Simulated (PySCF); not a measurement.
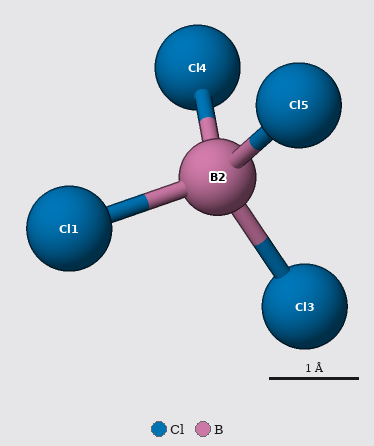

**Figure 1.** The structure as given in the input (ball-and-stick view, seen at a tilt; atoms are numbered from 1 in the order of the input). Bond lengths as drawn: B–Cl 1.86 Å.

# Two runs on BCl4

System: BCl4, charge −1, SMILES Cl[B-](Cl)(Cl)Cl.
Method of run A: GIAO PBE0/STO-3G NMR shielding, non-relativistic, gas phase (PySCF 2.14.0).

The geometry comes from this level: PBE0-D3(BJ)/def2-SVP. Text and figures count atoms from 1; the logs count them from 0 in places.

## Input, run A
```
{"job": {"kind": "nmr", "xc": "PBE0", "basis": "STO-3G", "pop": true}, "charge": -1, "multiplicity": 1}
Cl     1.769005    -0.625046    -0.233914
B      0.018837    -0.021277    -0.019470
Cl    -1.169786    -1.361372    -0.534368
Cl    -0.273349     0.414533     1.769129
Cl    -0.252607     1.488392    -1.077867
```

The first line tells a small driver script what to run in PySCF; the rest is the geometry in Å.

Command:
```bash
OMP_NUM_THREADS=1 python <driver script> task.json out
```

Hardware: 1 CPU thread, shared host.

## Output (run A)
```
coarse grid: 7584 points
cycle   1  E = -1844.9336197127  dE = -8.333e-01  |g| = 4.447e-01  |ddm| = 2.944e+00
cycle   2  E = -1844.9122951224  dE =  2.132e-02  |g| = 5.471e-01  |ddm| = 1.547e+00
cycle   3  E = -1845.0154368851  dE = -1.031e-01  |g| = 3.711e-03  |ddm| = 8.194e-01
cycle   4  E = -1845.0154440619  dE = -7.177e-06  |g| = 2.049e-04  |ddm| = 1.007e-02
final grid: 58192 points
cycle   5  E = -1844.9429018036  dE = -1.997e-06  |g| = 3.546e-03  |ddm| = 1.219e-02
cycle   6  E = -1844.9429013098  dE =  4.938e-07  |g| = 3.733e-03  |ddm| = 1.141e-02
cycle   7  E = -1844.9429064463  dE = -5.137e-06  |g| = 1.321e-05  |ddm| = 5.892e-03
cycle   8  E = -1844.9429064464  dE = -1.446e-10  |g| = 3.372e-06  |ddm| = 5.915e-05
converged SCF energy = -1844.9429064464

GIAO shielding tensors (ppm)
atom      isotropic    diamagn.    paramagn.     s11        s22        s33       span
  0 Cl    1059.504    1129.153     -69.649   1058.171   1060.121   1060.221      2.050
  1 B      110.345     193.562     -83.217    110.320    110.344    110.370      0.050
  2 Cl    1059.422    1129.175     -69.753   1058.164   1060.008   1060.093      1.929
  3 Cl    1059.345    1129.213     -69.868   1058.196   1059.908   1059.933      1.737
  4 Cl    1059.424    1129.195     -69.771   1058.100   1060.035   1060.137      2.036
```

The input of run B differs as follows (lines with − go, lines with + come):
```diff
-"basis": "STO-3G"
+"basis": "6-31G"
```

Predict how the results change.

The total energy of run B is 12669.0 kcal/mol lower, which measures the change of settings and not a stability. The HOMO goes from −1.27 to −3.71 eV. The LUMO goes from 11.03 to 6.35 eV. Of all shieldings, the largest change is that of Cl5, by −265.6 ppm. The SCF takes 11 iterations against 8. The basis functions go from 41 to 61.

## Output (run B)
```
coarse grid: 7584 points
cycle   1  E = -1865.1112605309  dE =  3.814e-01  |g| = 4.427e-01  |ddm| = 2.561e+00
cycle   2  E = -1865.0963563648  dE =  1.490e-02  |g| = 5.224e-01  |ddm| = 1.377e+00
cycle   3  E = -1865.1777075421  dE = -8.135e-02  |g| = 4.812e-02  |ddm| = 7.531e-01
cycle   4  E = -1865.1785100507  dE = -8.025e-04  |g| = 6.040e-03  |ddm| = 9.925e-02
cycle   5  E = -1865.1785234872  dE = -1.344e-05  |g| = 2.346e-04  |ddm| = 1.348e-02
cycle   6  E = -1865.1785235127  dE = -2.544e-08  |g| = 1.753e-05  |ddm| = 8.321e-04
final grid: 58192 points
cycle   7  E = -1865.1322617777  dE = -7.464e-06  |g| = 3.517e-03  |ddm| = 1.517e-02
cycle   8  E = -1865.1322611736  dE =  6.041e-07  |g| = 3.778e-03  |ddm| = 1.237e-02
cycle   9  E = -1865.1322661596  dE = -4.986e-06  |g| = 3.744e-04  |ddm| = 6.512e-03
cycle  10  E = -1865.1322662012  dE = -4.162e-08  |g| = 9.265e-06  |ddm| = 5.791e-04
cycle  11  E = -1865.1322662012  dE = -3.456e-11  |g| = 4.237e-06  |ddm| = 4.066e-05
converged SCF energy = -1865.1322662012

GIAO shielding tensors (ppm)
atom      isotropic    diamagn.    paramagn.     s11        s22        s33       span
  0 Cl     794.181    1146.082    -351.900    701.275    701.459    979.810    278.535
  1 B       96.618     189.921     -93.303     96.591     96.617     96.647      0.056
  2 Cl     793.950    1146.091    -352.141    700.961    701.110    979.777    278.816
  3 Cl     793.796    1146.105    -352.310    700.727    700.849    979.811    279.084
  4 Cl     793.854    1146.099    -352.245    700.874    701.038    979.648    278.774
```

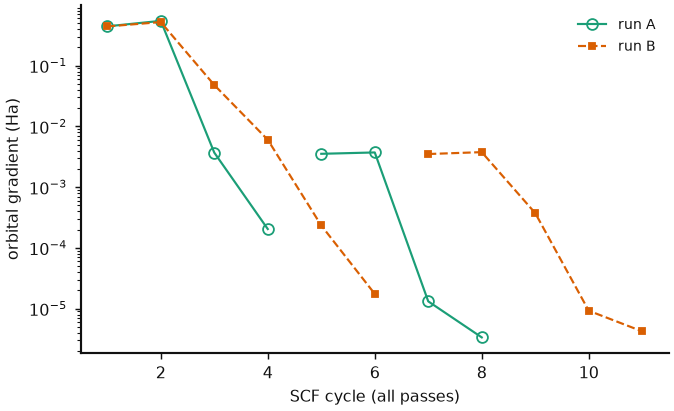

**Figure 2.** Convergence of the two runs: orbital gradient against the SCF cycle. A break in a curve parts two SCF passes (coarse and final grid). Run A takes 8 cycles in all, and run B takes 11.

## The two runs side by side

```csv
quantity,run A,run B
outcome,converged,converged
total energy (hartree),−1844.942906,−1865.132266
HOMO (eV),−1.27,−3.71
LUMO (eV),11.03,6.35
shielding of Cl1 (ppm),1059.5,794.2
shielding of B2 (ppm),110.3,96.6
shielding of Cl3 (ppm),1059.4,793.9
shielding of Cl4 (ppm),1059.3,793.8
shielding of Cl5 (ppm),1059.4,793.9
SCF iterations,8,11
basis functions,41,61
wall time (shared host),1.8 s,3.6 s
```

Hardware for the timed runs behind this: one thread of Arm Neoverse V1. The machines were shared with other jobs.
